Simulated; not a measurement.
# Single-point calculation, with input and output: SnO2

- system: SnO2 (slab, 3 atoms in the cell)
- method: independent-particle optics of PBE with spin-orbit coupling bands, plane waves, PAW

The run did not end well. The geometry comes from this level: r2SCAN. Figures and captions count atoms from 1; the log counts them from 0 in places.

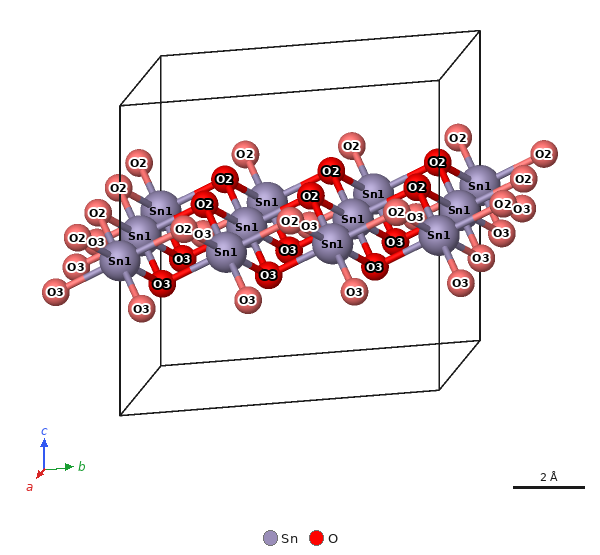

**Figure 1.** The structure (ball-and-stick view of the 2 × 3 repeat of the cell, with the vacuum cut short, seen slightly off an axis; neighbours outside the cell are drawn fainter; atoms are numbered from 1 in the order of the input). Near neighbours in the crystal (not all of them lie inside the picture): Sn has 6 O at 2.09 Å; O has 3 Sn at 2.09 Å.

## Input
```yaml
crystal:
  lattice:
    - [3.1889330004, 0.0, 0.0]
    - [-1.5944665002, 2.7616969893, 0.0]
    - [0.0, 0.0, 28.5336526072]
  atoms:
    - { symbol: Sn, position: [0.0, 0.0, 0.3154170314] }
    - { symbol: O, position: [0.3333333333, 0.6666666667, 0.3501534352] }
    - { symbol: O, position: [0.6666666667, 0.3333333333, 0.2806806276] }
  periodic: [true, true, false]
kpoints:
  mp_grid: { grid: [12, 12, 1] }
hamiltonian:
  xc: pbe
scf:
  occupations: { method: fixed }
magnetization:
  noncollinear: true
  spin_orbit: true
output:
  optics: { e_range: [0, 16], de: 0.05, sigma: 0.1, bands: auto }
```

Run as:
```bash
dft run input.yaml --threads 4 --pin off --max-ram 5529MiB --backend cpu --events-out ev --progress --plain --runs-dir out
```

## Log
```
Engine: dft, aarch64-unknown-linux-gnu
Pseudopotentials: kind: paw_fr
Pseudopotential: Sn, paw_fr, valence charge 14, recommended cutoff 420 eV (normal), Sn.paw#standard-fr
Pseudopotential: O, paw_fr, valence charge 6, recommended cutoff 420 eV (normal), O.paw#standard-fr
Functional definition: PBE
  parameter kappa = 0.804
  parameter beta = 0.06672455060314922
  exchange = pbe_x(kappa = kappa, mu = beta*pi^2/3)
  correlation = pbe_c(beta = beta)
non-collinear run that drives no moment, with spin-orbit: no starting moment large enough to seed its density (crystal.atoms[].spin), no starting occupations that ask for one, no magnetisation constraint and no magnetic field, so the semilocal B_xc is pinned to zero
Crystal: 3 atoms, lattice volume = 251.292 Å³
Basis set: ecut = 420 eV, 4955 PW (Γ)
Bands: 34, of which v1, the nominal top of the filled ones, is band 26 counted from 1 (25 counted from 0)
Symmetry: 12 space group operations + 12 with time reversal
Magnetic group: BNS 164.86 (UNI 1316), of the structure as read, at distance tolerance 6.3e-5 Å
k-points: 19 of 144
Projection manifold: j_resolved (fully-relativistic pseudo-atomic orbitals)
Non-local potential: Sn, projectors of the file, l = 0: 2, l = 1: 4, l = 2: 4, l = 3: 4
Non-local potential: O, projectors of the file, l = 0: 2, l = 1: 4, l = 2: 2
PAW form: soft (Blöchl's): semilocal exchange-correlation on the pseudo side does not see the compensation charge
PAW one-centre angular grid: Sn, 590 points (default); XC on 64 Gauss nodes
PAW one-centre angular grid: O, 110 points (default); XC on 64 Gauss nodes
Initial density: superposition of atomic densities (neutral atoms: chi_scale 0, normalization atom)
Initial wavefunctions: pseudopotential atomic-orbital guess
Functional: x = pbe(κ = 0.804, μ = 0.2195149727645171), c = pbe(β = 0.06672455060314922)
SCF iter   1: F=—  HF=-7163.621104 eV  |F-HF|=—  |Δ(HF+E_count)|=         —  Δρ=6.36e-2  dr2=1.04e1  dr2_m=0.00e0 (ungated)  ethr=3.10e-3  |M|=0.00e0 ∫|m|=0.00e0 μB  |m|>n=0.0e0 m-floor=0.0e0 τ_xc=0.0e0  β_m=0.30  ⟨swp⟩=6.9  Hψ=1932  notcnv=0  defer=76
preconditioner: auto → none  [insulator: Δε(μ)=4.654 eV  Ē_g=19.909 eV  n_scr=16 (ndim 8)  ℏωp=11.9 eV  f_vac=0.807  ε∞_Penn≈1.4]
SCF iter   2: F=—  HF=-7160.696070 eV  |F-HF|=—  |Δ(HF+E_count)|=    2.93e0  Δρ=1.90e-2  dr2=5.14e-1  dr2_m=0.00e0 (ungated)  ethr=3.10e-3  |M|=0.00e0 ∫|m|=0.00e0 μB  |m|>n=0.0e0 m-floor=0.0e0 τ_xc=0.0e0  β_m=0.33  ⟨swp⟩=5.4  Hψ=1045  notcnv=0  defer=76
SCF iter   3: F=—  HF=-7160.630469 eV  |F-HF|=—  |Δ(HF+E_count)|=   6.56e-2  Δρ=1.22e-2  dr2=1.54e-1  dr2_m=0.00e0 (ungated)  ethr=1.98e-3  |M|=0.00e0 ∫|m|=0.00e0 μB  |m|>n=0.0e0 m-floor=0.0e0 τ_xc=0.0e0  β_m=0.58  ⟨swp⟩=2.8  Hψ=473  notcnv=0  defer=76
SCF iter   4: F=—  HF=-7160.619502 eV  |F-HF|=—  |Δ(HF+E_count)|=   1.10e-2  Δρ=1.04e-3  dr2=1.39e-3  dr2_m=0.00e0 (ungated)  ethr=5.92e-4  |M|=0.00e0 ∫|m|=0.00e0 μB  |m|>n=0.0e0 m-floor=0.0e0 τ_xc=0.0e0  β_m=0.62  ⟨swp⟩=3.8  Hψ=682  notcnv=0  defer=76
SCF iter   5: F=—  HF=-7160.619674 eV  |F-HF|=—  |Δ(HF+E_count)|=   1.73e-4  Δρ=2.05e-4  dr2=5.13e-5  dr2_m=0.00e0 (ungated)  ethr=5.34e-6  |M|=0.00e0 ∫|m|=0.00e0 μB  |m|>n=0.0e0 m-floor=0.0e0 τ_xc=0.0e0  β_m=0.74  ⟨swp⟩=5.1  Hψ=846  notcnv=0  defer=76
SCF iter   6: F=—  HF=-7160.619697 eV  |F-HF|=—  |Δ(HF+E_count)|=   2.31e-5  Δρ=2.89e-5  dr2=8.43e-7  dr2_m=0.00e0 (ungated)  ethr=1.97e-7  |M|=0.00e0 ∫|m|=0.00e0 μB  |m|>n=0.0e0 m-floor=0.0e0 τ_xc=0.0e0  β_m=0.76  ⟨swp⟩=3.3  Hψ=670  notcnv=0  defer=76
SCF iter   7: F=—  HF=-7160.619697 eV  |F-HF|=—  |Δ(HF+E_count)|=   5.17e-7  Δρ=6.03e-6  dr2=3.40e-8  dr2_m=0.00e0 (ungated)  ethr=3.24e-9  |M|=0.00e0 ∫|m|=0.00e0 μB  |m|>n=0.0e0 m-floor=0.0e0 τ_xc=0.0e0  β_m=0.78  ⟨swp⟩=3.8  Hψ=830  notcnv=0  defer=76
SCF iter   8: F=—  HF=-7160.619697 eV  |F-HF|=—  |Δ(HF+E_count)|=   1.66e-8  Δρ=1.17e-6  dr2=1.77e-9  dr2_m=0.00e0 (ungated)  ethr=1.31e-10  |M|=0.00e0 ∫|m|=0.00e0 μB  |m|>n=0.0e0 m-floor=0.0e0 τ_xc=0.0e0  β_m=0.81  ⟨swp⟩=3.2  Hψ=666  notcnv=0  defer=76
SCF iter   9: F=—  HF=-7160.619697 eV  |F-HF|=—  |Δ(HF+E_count)|=  2.15e-10  Δρ=1.44e-7  dr2=3.35e-11  dr2_m=0.00e0 (ungated)  ethr=6.81e-12  |M|=0.00e0 ∫|m|=0.00e0 μB  |m|>n=0.0e0 m-floor=0.0e0 τ_xc=0.0e0  β_m=0.77  ⟨swp⟩=3.6  Hψ=776  notcnv=0  defer=76
SCF iter  10: F=-7160.619697 eV  HF=-7160.619697 eV  |F-HF|=3.64e-12  |Δ(HF+E_count)|=  1.46e-11  Δρ=1.71e-8  dr2=6.16e-13  dr2_m=0.00e0 (ungated)  ethr=1.00e-12  |M|=0.00e0 ∫|m|=0.00e0 μB  |m|>n=0.0e0 m-floor=0.0e0 τ_xc=0.0e0  ⟨swp⟩=35.5  Hψ=3294  notcnv=0
SCF 1 converged in 10 iterations: F = -7160.619697 eV  dr2 = 6.16e-13
  greatest PAW one-centre occupation: 0.996 electrons in one spin orbital (limit 2), on the Sn atom at site 0 (counted from 0), in its partial waves of l = 2
```

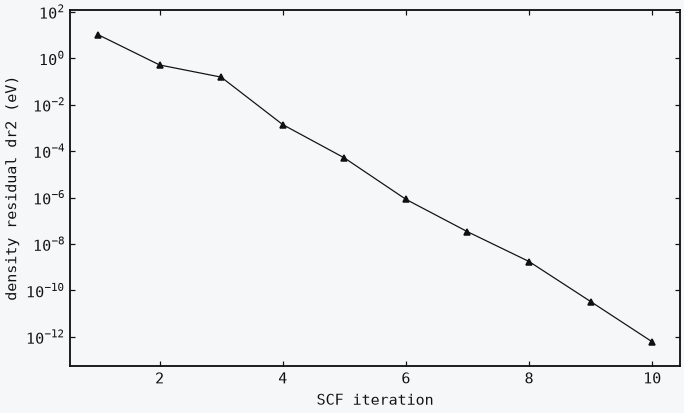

**Figure 2.** Convergence of the self-consistent field: density residual dr2 against the SCF iteration. The run ended after 10 iterations.

```
NSCF: frozen V_eff on 19 k-points
Optics k sum: 0 of 19 k-points
```

## What the run reported

```tsv
quantity	value
outcome	stopped at the time limit
hardware	4 threads of Arm Neoverse V1, 24 GiB of memory available, shared host
wall time	4 min (CPU time 15 min)
peak memory	3 GiB
```

## Diagnosis

The run was cut off by its time limit, so the output is incomplete.
